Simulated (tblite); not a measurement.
## C₃H₆Se₃: nudged elastic band

- system: C₃H₆Se₃
- method: GFN2-xTB climbing-image nudged elastic band, gas phase (tblite 0.8.0)

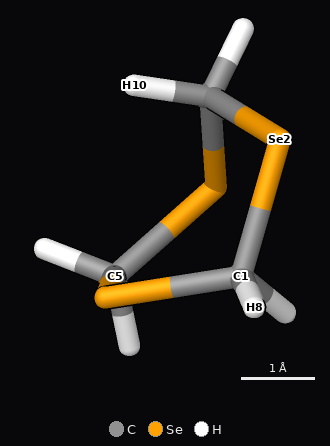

The structure (stick view, seen at a tilt; atoms are numbered from 1 in the order of the input). Bond lengths as drawn: C–H 1.09 Å and C–Se 1.96 to 1.98 Å.

Input:
```
{"job": {"xc": "GFN2-xTB", "basis": "xTB", "kind": "neb"}, "charge": 0, "multiplicity": 1}
C     -1.182139    -1.212791    -0.515343
Se     0.583228    -2.060553    -0.257058
C      1.551209    -0.412980     0.250097
Se     1.064076     1.170686    -0.788833
C     -0.595280     1.611616     0.183705
Se    -1.675584     0.093496     0.855231
H     -1.193783    -0.709397    -1.484410
H     -1.922734    -2.012010    -0.493569
H      2.611515    -0.606621     0.088749
H      1.359182    -0.199847     1.303783
H     -0.340445     2.215553     1.057446
H     -1.206893     2.199852    -0.503963
```

The first line tells a small driver script what to run in tblite; the rest is the geometry in Å.

Run as:
```bash
OMP_NUM_THREADS=1 python <driver script> task.json out
```

The program's output:
```
image   E - E0 / eV
  0       0.0000
  1       0.0032
  2       0.0026
  3       0.0041
  4       0.0021
  5       0.0034
  6       0.0024
```

Summary:

- outcome: converged
- forward barrier: 0.004 eV
- hardware: 1 CPU thread, shared host
- wall time: 0.74 s
- peak memory: 0.19 GiB

Hardware used: one thread of Arm Neoverse V2. The machine was shared with other jobs.
